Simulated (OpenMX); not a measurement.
## Energy of Hf2Pd2Se2Br2O3 along an even scaling of the cell

System: Hf2Pd2Se2Br2O3 (Cm, 11 atoms in the cell).
Method: Kohn-Sham DFT of a periodic cell, PBE, OpenMX 2013 PBE set, no spin polarisation (OpenMX 3.8.5).

The 7 runs differ only in the geometry, by an even scaling of the cell at fixed fractional positions. The structure was built on a prototype by a generator; it need not be a known phase.

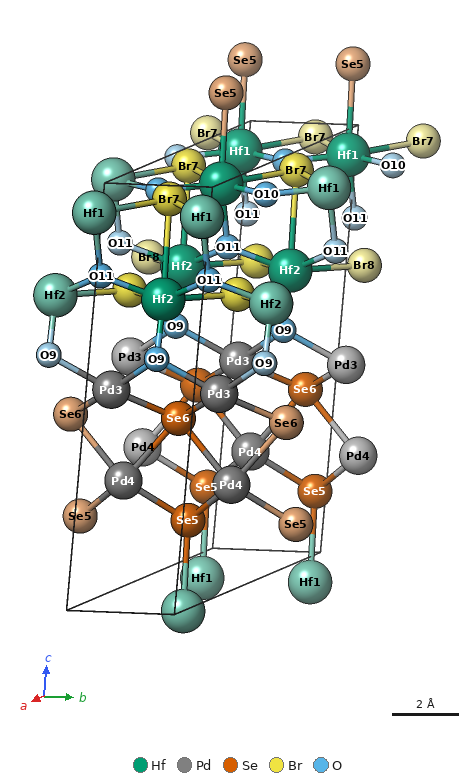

Figure 1. The structure of run 4 (ball-and-stick view of the cell 2 times as large as that of the calculation, set on its symmetry axes, seen slightly off an axis; neighbours outside the cell are drawn fainter; atoms are numbered from 1 in the order of the input).

**Input of run 4**
```
System.CurrrentDirectory             ./
System.Name                          Hf2Pd2Se2Br2O3
DATA.PATH                            ./DFT_DATA13
level.of.stdout                      1
level.of.fileout                     0
Species.Number                       5
<Definition.of.Atomic.Species
  Hf  Hf7.0-s3p2d2           Hf_PBE13
  Pd  Pd7.0-s3p2d1           Pd_PBE13
  Se  Se7.0-s3p2d1           Se_PBE13
  Br  Br7.0-s3p2d1           Br_PBE13
  O   O6.0-s2p2              O_PBE13
Definition.of.Atomic.Species>

Atoms.Number                         11
Atoms.SpeciesAndCoordinates.Unit     FRAC
<Atoms.SpeciesAndCoordinates
    1  Hf    0.9451400000    0.9451400000    0.0614400000   6.000  6.000
    2  Hf    0.6062800000    0.6062800000    0.2830900000   6.000  6.000
    3  Pd    0.1792000000    0.1792000000    0.5096400000   8.000  8.000
    4  Pd    0.3228600000    0.3228600000    0.7430700000   8.000  8.000
    5  Se    0.9223200000    0.9223200000    0.8456600000   3.000  3.000
    6  Se    0.7899100000    0.7899100000    0.5880000000   3.000  3.000
    7  Br    0.5864500000    0.5864500000    0.0452000000   3.500  3.500
    8  Br    0.2460400000    0.2460400000    0.2865100000   3.500  3.500
    9  O     0.5970100000    0.5970100000    0.4212700000   3.000  3.000
   10  O     0.3855400000    0.3855400000    0.0730200000   3.000  3.000
   11  O     0.0309400000    0.0309400000    0.2216900000   3.000  3.000
Atoms.SpeciesAndCoordinates>

Atoms.UnitVectors.Unit               Ang
<Atoms.UnitVectors
     7.5866600000   -1.7097100000   -1.1757600000
     7.5866600000    1.7097100000   -1.1757600000
    -2.0244600000    0.0000000000   13.0515500000
Atoms.UnitVectors>

scf.XcType                           GGA-PBE
scf.SpinPolarization                 off
scf.ElectronicTemperature            580.226
scf.energycutoff                     400.0
scf.maxIter                          100
scf.EigenvalueSolver                 band
scf.Kgrid                            9 9 3
scf.Mixing.Type                      rmm-diisk
scf.Init.Mixing.Weight               0.05
scf.Min.Mixing.Weight                0.001
scf.Max.Mixing.Weight                0.3
scf.Mixing.History                   25
scf.Mixing.StartPulay                8
scf.criterion                        1.0e-8
scf.stress.tensor                    on
MD.Type                              nomd
Band.dispersion                      on
Band.Nkpath                          10
<Band.kpath
    5   0.000000  0.000000  0.000000    0.500000  0.500000 -1.000000  G Y
    4   0.500000  0.500000 -1.000000    0.368215  0.368215 -1.170875  Y F
    4   0.368215  0.368215 -1.170875    0.500000  0.500000 -0.500000  F L
    7   0.500000  0.500000 -0.500000    0.741155  0.258845 -0.500000  L I
    8   0.258845 -0.258845  0.500000    0.000000  0.000000  0.500000  I1 Z
    4   0.000000  0.000000  0.500000    0.631785  0.631785  0.170875  Z F1
    7   0.500000  0.500000 -1.000000    0.727512  0.272488 -1.000000  Y X1
    8   0.272488 -0.272488  0.000000    0.000000  0.000000  0.000000  X G
    8   0.000000  0.000000  0.000000    0.500000  0.000000 -0.500000  G N
    8   0.500000  0.000000  0.000000    0.000000  0.000000  0.000000  M G
Band.kpath>
```

Command:
```bash
openmx Hf2Pd2Se2Br2O3.dat -nt 1 > Hf2Pd2Se2Br2O3.std
```

Run 3 has the same physical settings and fractional positions; its lattice vectors (Å) are:
```
   7.535741   -1.698235   -1.167869
   7.535741    1.698235   -1.167869
  -2.010873    0.000000   12.963953
```

**Results, with one run withheld**

| run | volume per atom (Å³) | free energy per atom, from the lowest run given (meV) | gap on the mesh (eV) |
| --- | --- | --- | --- |
| 1 | 28.238 | 53.39 | 0.76 |
| 2 | 28.839 | 30.75 | 0.74 |
| 3 | 29.440 | ? | ? |
| 4 | 30.040 | 4.69 | 0.71 |
| 5 | 30.641 | 0.00 | 0.69 |
| 6 | 31.242 | 0.09 | 0.68 |
| 7 | 31.843 | 4.49 | 0.66 |

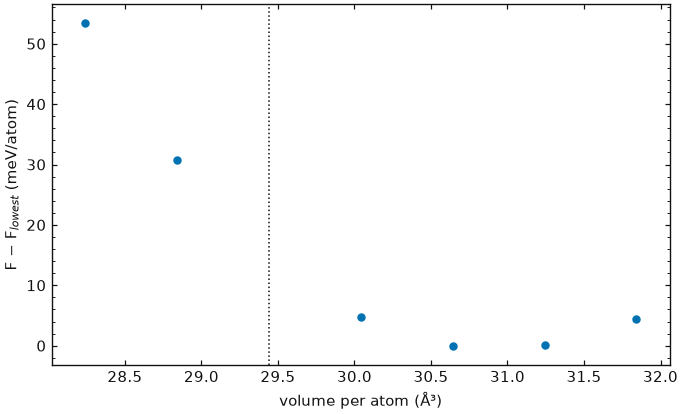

Figure 2. Free energy per atom of the runs given; the dotted line marks run 3.

Estimate the energy of run 3 from the others.

A cubic polynomial in V^(−2/3) (the Birch–Murnaghan form), fitted to the 6 runs given, misses them by at most 0.01 meV per atom. With x = V^(−2/3) − 0.10336 Å⁻², it reads F = 4.0754 + 4951.4 x + 1.3372e+06 x² + 3.415e+06 x³ (meV per atom). At run 3 it gives 14.74 meV per atom, and the run itself gives 14.75. The fit has its minimum at 30.927 Å³ per atom, where V d²F/dV² gives 62.5 GPa. Cell shape and fractional positions are held, so this is the stiffness under even scaling; the relaxed bulk modulus wasn't computed and can be far lower in a crystal of layers, chains or molecules like this one. The gap on the mesh goes, without turning, from 0.76 eV in run 1 to 0.66 eV in run 7; run 3 has 0.72 eV. These are gaps of this functional on this mesh, which can miss the band edges; they aren't the measured gap.

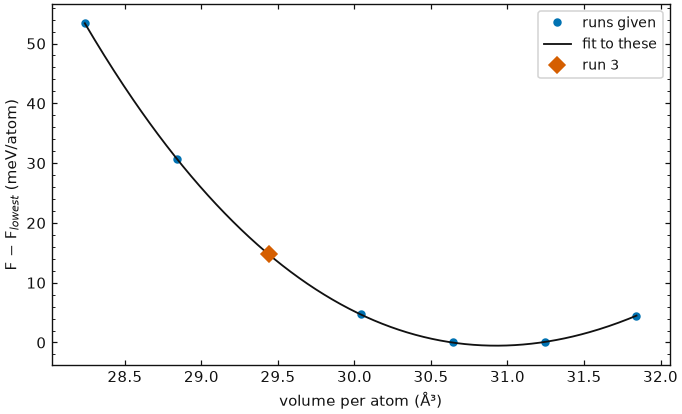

Figure 3. The fit and the withheld run.

**Some lines of the output (run 3)**
```
[...]
  Cell_Volume =   2185.346148811547 (Bohr^3)
        Total energy (Hartree) at MD = 1
   kloop=0
   kloop=1
   kloop=121
```

Notes: Spin–orbit coupling is left out, which matters for Hf. With a small basis of atomic orbitals these values can differ much from converged plane-wave results.

Wall times with 11 atoms in the input: PBE single point (6 runs), 4.3 to 4.6 min each; PBE band structure, 4.5 min. They ran on one thread of Arm Neoverse V2. This isn't a like-for-like benchmark. The hosts were shared with other jobs.
